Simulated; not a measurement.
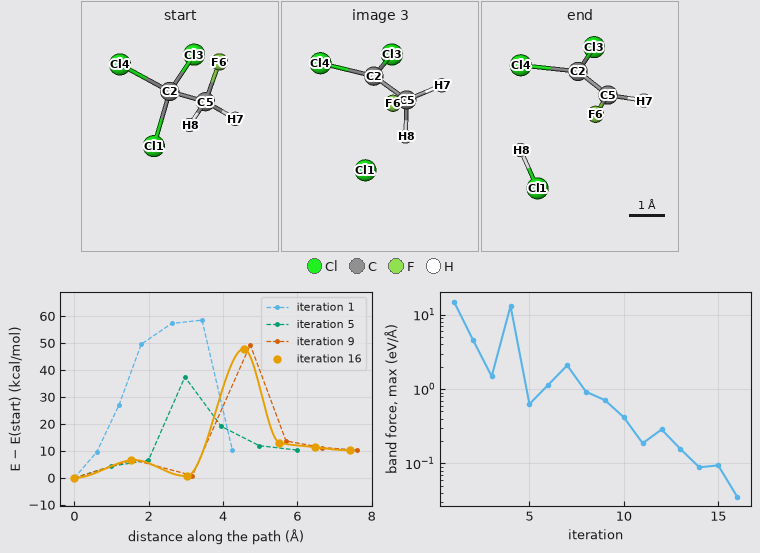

NEB run on C₂H₂Cl₃F. Images are numbered from 0 (start) to 6 (end). The plot follows the band through its iterations. A ball-and-stick model, seen from a free direction.

Method: RKS BLYP-D4/def2-SVP. Set-up: 5 movable images; climbing image; force threshold 0.05 eV/Å; iteration limit 60; starting path through a guess of the saddle point.

Judge this run.

Answer. The run is converged, with reservations. The band converged in 16 iterations. The largest component of the band force went from 15 to 0.036 eV/Å. The climbing image converged on the top of the path. Its vibrational analysis gives one imaginary mode (909i cm⁻¹), as a transition state must have. The first iteration put the highest image at 58.5 kcal/mol. The highest point, image 3, lies 47.9 kcal/mol above the start and 37.6 kcal/mol above the end; the end is at +10.3 kcal/mol relative to the start. The profile has 2 maxima (images 1, 3) with a dip at image 2 (+0.8 kcal/mol), so the process runs in steps.

Wall-clock times: BLYP-D4/def2-SVP vibrational analysis, 49 s; BLYP-D4/def2-SVP path search (8 atoms), 2.4 min. They ran on 2 threads of Arm Neoverse V2. This isn't a like-for-like benchmark. The hosts were shared, and the program was a development build.
